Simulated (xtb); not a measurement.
## Geometry relaxation of C2H7InO2 (part 3 of 4)

Continued. System: C2H7InO2. Method: GFN2-xTB, ALPB solvent methanol (xtb 6.7.1). The starting geometry was optimised with GFN2-xTB.

Geometry of the input (Å):
```
C  -1.8308  -0.5516  1.0318
O  -0.5366  -0.4131  1.5489
In 1.2468  0.1511  0.9098
C  1.4692  0.5988  -1.3684
O  0.1941  0.6818  -1.9242
H  -2.0538  0.1899  0.2549
H  -1.9805  -1.5545  0.6125
H  -2.5468  -0.4120  1.8492
H  2.1884  0.1154  2.3804
H  1.9404  1.5751  -1.4659
H  2.0873  -0.1744  -1.8327
H  -0.1778  -0.2065  -1.9963
```

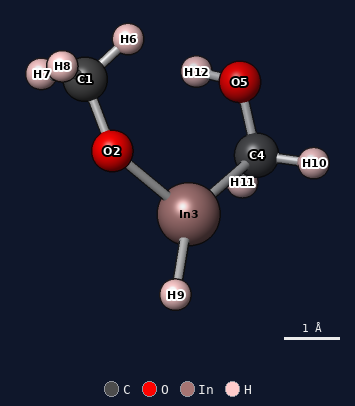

*The geometry at step 5 of the log (ball-and-stick view, seen at a tilt; atoms are numbered from 1 in the order of the input).*

## The program's output, continued
```
 ---------------------------
C1-O2=1.3993         C1-H6=1.0952         C1-H7=1.0964         C1-H8=1.0964         O2-C1=1.3993         O2-In3=2.0110
In3-O2=2.0110        In3-C4=2.3728        In3-H9=1.7775        C4-In3=2.3728        C4-O5=1.3754         C4-H10=1.0882
C4-H11=1.0894        O5-C4=1.3754         O5-H12=0.9685        H6-C1=1.0952         H7-C1=1.0964         H8-C1=1.0964
H9-In3=1.7775        H10-C4=1.0882        H11-C4=1.0894        H12-O5=0.9685
 C  H  Rav=1.0931 sigma=0.0036  Rmin=1.0882  Rmax=1.0964     5
 O  H  Rav=0.9685 sigma=0.0000  Rmin=0.9685  Rmax=0.9685     1
 O  C  Rav=1.3873 sigma=0.0119  Rmin=1.3754  Rmax=1.3993     2
 In H  Rav=1.7775 sigma=0.0000  Rmin=1.7775  Rmax=1.7775     1
 In C  Rav=2.3728 sigma=0.0000  Rmin=2.3728  Rmax=2.3728     1
 In O  Rav=2.0110 sigma=0.0000  Rmin=2.0110  Rmax=2.0110     1

 selected bond angles (degree)
 --------------------
H6-C1-O2=112.21                H7-C1-O2=110.64                H7-C1-H6=108.74                H8-C1-O2=108.72
H8-C1-H6=108.15                H8-C1-H7=108.27                In3-O2-C1=141.90               C4-In3-O2=117.70
H9-In3-O2= 97.27               H9-In3-C4=144.91               O5-C4-In3=108.45               H10-C4-In3=103.79
H10-C4-O5=109.31               H11-C4-In3=107.57              H11-C4-O5=114.66               H11-C4-H10=112.41
H12-O5-C4=110.46

 selected dihedral angles (degree)
 ---------------------------------
In3-O2-C1-H6=334.08           In3-O2-C1-H7= 95.73           In3-O2-C1-H8=214.50           C4-In3-O2-C1=356.54
H9-In3-O2-C1=173.53           O5-C4-In3-O2=  3.02           O5-C4-In3-H9=188.22           H10-C4-In3-O2=119.17
H10-C4-In3-H9=304.38          H11-C4-In3-O2=238.48          H11-C4-In3-H9= 63.68          H12-O5-C4-In3=271.04
H12-O5-C4-H10=158.51          H12-O5-C4-H11= 31.26
           -------------------------------------------------
          |                Final Singlepoint                |
           -------------------------------------------------

          ...................................................
          :                      SETUP                      :
          :.................................................:
          :  # basis functions                  33          :
          :  # atomic orbitals                  32          :
          :  # shells                           18          :
          :  # electrons                        30          :
          :  max. iterations                   250          :
          :  Hamiltonian                  GFN2-xTB          :
          :  restarted?                      false          :
          :  GBSA solvation                   true          :
          :  PC potential                    false          :
          :  electronic temp.          300.0000000     K    :
          :  accuracy                    1.0000000          :
          :  -> integral cutoff          0.2500000E+02      :
          :  -> integral neglect         0.1000000E-07      :
          :  -> SCF convergence          0.1000000E-05 Eh   :
          :  -> wf. convergence          0.1000000E-03 e    :
          :  Broyden damping             0.4000000          :
          :  net charge                          0          :
          :  unpaired electrons                  0          :
          ...................................................

 iter      E             dE          RMSdq      gap      omega  full diag
   1    -17.2881377 -0.172881E+02  0.196E-05    2.60       0.0  T
   2    -17.2881377 -0.710543E-13  0.116E-05    2.60    2489.6  T
   3    -17.2881377  0.781597E-13  0.104E-05    2.60    2775.4  T

   *** convergence criteria satisfied after 3 iterations ***

         #    Occupation            Energy/Eh            Energy/eV
      -------------------------------------------------------------
         1        2.0000           -0.7184507             -19.5500
       ...           ...                  ...                  ...
         9        2.0000           -0.5062805             -13.7766
        10        2.0000           -0.5041558             -13.7188
        11        2.0000           -0.4740030             -12.8983
        12        2.0000           -0.4709038             -12.8139
        13        2.0000           -0.4001484             -10.8886
        14        2.0000           -0.3926063             -10.6834
        15        2.0000           -0.3753058             -10.2126 (HOMO)
        16                         -0.2799387              -7.6175 (LUMO)
        17                         -0.1581939              -4.3047
        18                         -0.0851802              -2.3179
        19                         -0.0370681              -1.0087
        20                         -0.0098505              -0.2680
       ...                                ...                  ...
        32                          0.7442068              20.2509
      -------------------------------------------------------------
                  HL-Gap            0.0953671 Eh            2.5951 eV
             Fermi-level           -0.3276223 Eh           -8.9151 eV

 SCC (total)                   0 d,  0 h,  0 min,  0.008 sec
 SCC setup                      ...        0 min,  0.001 sec ( 10.396%)
 Dispersion                     ...        0 min,  0.000 sec (  0.623%)
 classical contributions        ...        0 min,  0.000 sec (  0.230%)
 integral evaluation            ...        0 min,  0.002 sec ( 19.748%)
 iterations                     ...        0 min,  0.002 sec ( 22.460%)
 molecular gradient             ...        0 min,  0.004 sec ( 44.360%)
 printout                       ...        0 min,  0.000 sec (  2.037%)

         :::::::::::::::::::::::::::::::::::::::::::::::::::::
         ::                     SUMMARY                     ::
         :::::::::::::::::::::::::::::::::::::::::::::::::::::
         :: total energy             -17.167943414486 Eh    ::
         :: total w/o Gsasa/hb       -17.154395250944 Eh    ::
         :: gradient norm              0.000441990230 Eh/a0 ::
         :: HOMO-LUMO gap              2.595071467606 eV    ::
         ::.................................................::
         :: SCC energy               -17.288123973725 Eh    ::
         :: -> isotropic ES            0.076464599103 Eh    ::
         :: -> anisotropic ES          0.002116293866 Eh    ::
         :: -> anisotropic XC          0.000798599856 Eh    ::
         :: -> dispersion             -0.005681902619 Eh    ::
         :: -> Gsolv                  -0.026122859855 Eh    ::
         ::    -> Gelec               -0.012574696314 Eh    ::
         ::    -> Gsasa               -0.013273167057 Eh    ::
         ::    -> Ghb                 -0.004219916301 Eh    ::
         ::    -> Gshift               0.003944919816 Eh    ::
         :: repulsion energy           0.120180559239 Eh    ::
         :: add. restraining           0.000000000000 Eh    ::
         :: total charge              -0.000000000000 e     ::
         :::::::::::::::::::::::::::::::::::::::::::::::::::::

           -------------------------------------------------
          |                Property Printout                |
           -------------------------------------------------

    * Orbital Energies and Occupations

         #    Occupation            Energy/Eh            Energy/eV
      -------------------------------------------------------------
         1        2.0000           -0.7184507             -19.5500
       ...           ...                  ...                  ...
         3        2.0000           -0.6366358             -17.3237
         4        2.0000           -0.5972086             -16.2509
         5        2.0000           -0.5863931             -15.9566
         6        2.0000           -0.5499759             -14.9656
         7        2.0000           -0.5429739             -14.7751
         8        2.0000           -0.5135839             -13.9753
         9        2.0000           -0.5062805             -13.7766
        10        2.0000           -0.5041558             -13.7188
        11        2.0000           -0.4740030             -12.8983
        12        2.0000           -0.4709038             -12.8139
        13        2.0000           -0.4001484             -10.8886
        14        2.0000           -0.3926063             -10.6834
        15        2.0000           -0.3753058             -10.2126 (HOMO)
        16                         -0.2799387              -7.6175 (LUMO)
        17                         -0.1581939              -4.3047
        18                         -0.0851802              -2.3179
        19                         -0.0370681              -1.0087
        20                         -0.0098505              -0.2680
        21                          0.0015580               0.0424
        22                          0.1059520               2.8831
        23                          0.1071171               2.9148
        24                          0.1285849               3.4990
        25                          0.1627819               4.4295
        26                          0.1976465               5.3782
       ...                                ...                  ...
        32                          0.7442068              20.2509
      -------------------------------------------------------------
                  HL-Gap            0.0953671 Eh            2.5951 eV
             Fermi-level           -0.3276223 Eh           -8.9151 eV

     #   Z          covCN         q      C6AA      α(0)
     1   6 C        3.640     0.068    19.793     6.398
     2   8 O        1.598    -0.502    22.974     6.469
     3  49 In       2.447     0.238   280.429    32.250
     4   6 C        3.491     0.024    21.909     6.969
     5   8 O        1.665    -0.374    20.349     6.090
     6   1 H        0.924     0.026     2.643     2.542
     7   1 H        0.924     0.018     2.772     2.603
     8   1 H        0.924     0.020     2.738     2.588
     9   1 H        0.885    -0.092     5.308     3.606
    10   1 H        0.925     0.107     1.721     2.052
    11   1 H        0.925     0.098     1.802     2.100
    12   1 H        0.804     0.371     0.542     1.156

 Mol. C6AA /au·bohr⁶  :       2064.986376
 Mol. C8AA /au·bohr⁸  :     108196.018998
 Mol. α(0) /au        :         74.822796

Wiberg/Mayer (AO) data.
largest (>0.10) Wiberg bond orders for each atom

 ---------------------------------------------------------------------------
     #   Z sym  total        # sym  WBO       # sym  WBO       # sym  WBO
 ---------------------------------------------------------------------------
     1   6 C    3.970 --     2 O    1.007     7 H    0.978     8 H    0.974
                             6 H    0.973
     2   8 O    2.087 --     1 C    1.007     3 In   0.877     4 C    0.104
     3  49 In   2.480 --     2 O    0.877     9 H    0.659     4 C    0.646
                             5 O    0.169
     4   6 C    3.930 --     5 O    1.085    10 H    0.935    11 H    0.934
                             3 In   0.646     9 H    0.221     2 O    0.104
     5   8 O    2.179 --     4 C    1.085    12 H    0.845     3 In   0.169
     6   1 H    0.999 --     1 C    0.973
     7   1 H    1.000 --     1 C    0.978
     8   1 H    0.994 --     1 C    0.974
     9   1 H    0.992 --     3 In   0.659     4 C    0.221
    10   1 H    0.988 --     4 C    0.935
    11   1 H    0.990 --     4 C    0.934
    12   1 H    0.863 --     5 O    0.845
 ---------------------------------------------------------------------------

Topologies differ in total number of bonds
Writing topology from bond orders to xtbtopo.mol

molecular dipole:
                 x           y           z       tot (Debye)
 q only:        0.924       0.066      -2.152
   full:        0.855      -0.091      -2.198       5.998
molecular quadrupole (traceless):
                xx          xy          yy          xz          yz          zz
 q only:        4.518       1.873      -1.062      -3.682       3.704      -3.456
  q+dip:        2.761       1.678      -0.164      -5.069       4.834      -2.597
   full:        4.156       1.420       2.143      -5.432       5.912      -6.298

           -------------------------------------------------
          |                Geometry Summary                 |
           -------------------------------------------------

      molecular mass/u    :      177.8939535
   center of mass at/Å    :        0.7621184       0.0909490       0.4940816
  moments of inertia/u·Å² :        0.1757142E+03   0.2426550E+03   0.4103227E+03
rotational constants/cm⁻¹ :        0.9593780E-01   0.6947161E-01   0.4108384E-01

 * 8 selected distances

     #   Z          #   Z                                           value/Å
     1   6 C        2   8 O                                       1.3992524 (max)
     4   6 C        5   8 O                                       1.3754165
     1   6 C        6   1 H                                       1.0952184
     1   6 C        7   1 H                                       1.0963920
     1   6 C        8   1 H                                       1.0964467
     4   6 C       10   1 H                                       1.0881962
     4   6 C       11   1 H                                       1.0893587
     5   8 O       12   1 H                                       0.9684524 (min)

 * 3 distinct bonds (by element types)

   Z      Z             #   av. dist./Å        max./Å        min./Å
   1 H    6 C           5     1.0931224     1.0964467     1.0881962
   1 H    8 O           1     0.9684524     0.9684524     0.9684524
   6 C    8 O           2     1.3873345     1.3992524     1.3754165

optimized geometry written to: xtbopt.xyz

           -------------------------------------------------
          | TOTAL ENERGY              -17.167943414486 Eh   |
          | GRADIENT NORM               0.000441990230 Eh/α |
          | HOMO-LUMO GAP               2.595071467606 eV   |
           -------------------------------------------------

------------------------------------------------------------------------
------------------------------------------------------------------------
 total:
 *  cpu-time:     0 d,  0 h,  0 min,  0.146 sec
 * ratio c/w:     0.985 speedup
 SCF:
 *  cpu-time:     0 d,  0 h,  0 min,  0.008 sec
 * ratio c/w:     0.984 speedup
 ANC optimizer:
 *  cpu-time:     0 d,  0 h,  0 min,  0.125 sec
 * ratio c/w:     0.985 speedup
```

## File xtbopt.xyz
```
12
 energy: -17.167943414486 gnorm: 0.000441990230 xtb: 6.7.1
C           -1.87216792425367       -0.57315015453908        1.13438591759789
O           -0.54067234337346       -0.43346013956935        1.54121903798243
In           1.27268336643556        0.11005214257527        0.86260612102399
C            1.46799369553126        0.67184000059272       -1.43440730912587
O            0.21908908595277        0.60478058057436       -2.00669273401138
H           -2.12085684797212        0.08776312717713        0.29721777535649
H           -2.07956004905899       -1.60856434109392        0.83946009336242
H           -2.52613328745621       -0.31820209862184        1.97671949197641
H            2.12647068086695        0.03830656038879        2.42003171109574
H            1.80233975425331        1.70730917347873       -1.42072688927775
H            2.20626797305998        0.00285270588980       -1.87498567439876
H            0.04456589601391       -0.28951755685230       -2.33482754158160
```

## Standard error
```
normal termination of xtb
```

## Trajectory as extended XYZ (Å, eV, eV/Å), 17 frames, from step=0 to step=16
```
12
Properties=species:S:1:pos:R:3 step=0 energy=-467.12681
C    -1.8308   -0.5516    1.0318
O    -0.5366   -0.4131    1.5489
In    1.2468    0.1511    0.9098
C     1.4692    0.5988   -1.3684
O     0.1941    0.6818   -1.9242
H    -2.0538    0.1899    0.2549
H    -1.9805   -1.5545    0.6125
H    -2.5468   -0.4120    1.8492
H     2.1884    0.1154    2.3804
H     1.9404    1.5751   -1.4659
H     2.0873   -0.1744   -1.8327
H    -0.1778   -0.2065   -1.9963
12
Properties=species:S:1:pos:R:3 step=1 energy=-467.14269
C    -1.8259   -0.5501    1.0341
O    -0.5260   -0.4038    1.5414
In    1.2740    0.1549    0.9017
C     1.4600    0.5997   -1.3787
O     0.1835    0.6839   -1.9214
H    -2.0533    0.1882    0.2564
H    -1.9727   -1.5551    0.6200
H    -2.5396   -0.4111    1.8545
H     2.1620    0.0954    2.4244
H     1.9280    1.5806   -1.4491
H     2.0806   -0.1725   -1.8396
H    -0.1707   -0.2100   -2.0435
12
Properties=species:S:1:pos:R:3 step=2 energy=-467.15238
C    -1.8278   -0.5505    1.0403
O    -0.5245   -0.3967    1.5389
In    1.3063    0.1352    0.9044
C     1.4559    0.6135   -1.3973
O     0.1715    0.6875   -1.9018
H    -2.0568    0.1833    0.2604
H    -1.9693   -1.5590    0.6346
H    -2.5372   -0.4095    1.8642
H     2.1424    0.0689    2.4722
H     1.9132    1.6005   -1.4520
H     2.0743   -0.1587   -1.8562
H    -0.1478   -0.2146   -2.1077
12
Properties=species:S:1:pos:R:3 step=3 energy=-467.15545
C    -1.8298   -0.5518    1.0442
O    -0.5270   -0.3970    1.5403
In    1.3079    0.1340    0.9060
C     1.4573    0.6171   -1.4043
O     0.1759    0.6840   -1.9081
H    -2.0604    0.1806    0.2637
H    -1.9730   -1.5609    0.6409
H    -2.5368   -0.4084    1.8696
H     2.1391    0.0671    2.4769
H     1.9135    1.6037   -1.4594
H     2.0775   -0.1572   -1.8559
H    -0.1441   -0.2112   -2.1138
12
Properties=species:S:1:pos:R:3 step=4 energy=-467.15744
C    -1.8337   -0.5543    1.0537
O    -0.5308   -0.3979    1.5429
In    1.3071    0.1386    0.9070
C     1.4611    0.6184   -1.4143
O     0.1805    0.6785   -1.9067
H    -2.0693    0.1752    0.2719
H    -1.9812   -1.5644    0.6545
H    -2.5361   -0.4070    1.8823
H     2.1358    0.0630    2.4796
H     1.9104    1.6083   -1.4586
H     2.0866   -0.1497   -1.8681
H    -0.1303   -0.2088   -2.1442
12
Properties=species:S:1:pos:R:3 step=5 energy=-467.15849
C    -1.8358   -0.5557    1.0617
O    -0.5313   -0.4007    1.5437
In    1.3087    0.1279    0.9033
C     1.4596    0.6251   -1.4161
O     0.1821    0.6767   -1.9129
H    -2.0756    0.1709    0.2780
H    -1.9878   -1.5668    0.6657
H    -2.5352   -0.4051    1.8927
H     2.1363    0.0578    2.4780
H     1.9047    1.6166   -1.4573
H     2.0935   -0.1396   -1.8650
H    -0.1192   -0.2072   -2.1719
12
Properties=species:S:1:pos:R:3 step=6 energy=-467.15967
C    -1.8385   -0.5578    1.0716
O    -0.5314   -0.4060    1.5447
In    1.3048    0.1198    0.8981
C     1.4592    0.6295   -1.4153
O     0.1834    0.6734   -1.9193
H    -2.0821    0.1663    0.2858
H    -1.9975   -1.5697    0.6791
H    -2.5339   -0.4021    1.9054
H     2.1393    0.0533    2.4691
H     1.8965    1.6254   -1.4476
H     2.1046   -0.1247   -1.8668
H    -0.1045   -0.2073   -2.2049
12
Properties=species:S:1:pos:R:3 step=7 energy=-467.16086
C    -1.8426   -0.5610    1.0845
O    -0.5312   -0.4148    1.5457
In    1.2974    0.1089    0.8898
C     1.4598    0.6356   -1.4138
O     0.1857    0.6687   -1.9297
H    -2.0887    0.1602    0.2962
H    -2.0114   -1.5742    0.6978
H    -2.5317   -0.3968    1.9225
H     2.1414    0.0469    2.4552
H     1.8844    1.6381   -1.4338
H     2.1196   -0.1029   -1.8719
H    -0.0827   -0.2088   -2.2425
12
Properties=species:S:1:pos:R:3 step=8 energy=-467.16157
C    -1.8471   -0.5640    1.0951
O    -0.5312   -0.4224    1.5462
In    1.2922    0.1002    0.8833
C     1.4610    0.6415   -1.4147
O     0.1885    0.6650   -1.9394
H    -2.0937    0.1543    0.3045
H    -2.0238   -1.5785    0.7153
H    -2.5292   -0.3912    1.9371
H     2.1406    0.0407    2.4453
H     1.8737    1.6493   -1.4237
H     2.1311   -0.0842   -1.8780
H    -0.0620   -0.2107   -2.2712
12
Properties=species:S:1:pos:R:3 step=9 energy=-467.16210
C    -1.8520   -0.5669    1.1042
O    -0.5316   -0.4292    1.5462
In    1.2880    0.0940    0.8772
C     1.4630    0.6471   -1.4175
O     0.1924    0.6615   -1.9498
H    -2.0986    0.1479    0.3111
H    -2.0354   -1.5828    0.7326
H    -2.5266   -0.3849    1.9501
H     2.1378    0.0354    2.4371
H     1.8648    1.6590   -1.4173
H     2.1411   -0.0682   -1.8832
H    -0.0429   -0.2130   -2.2909
```
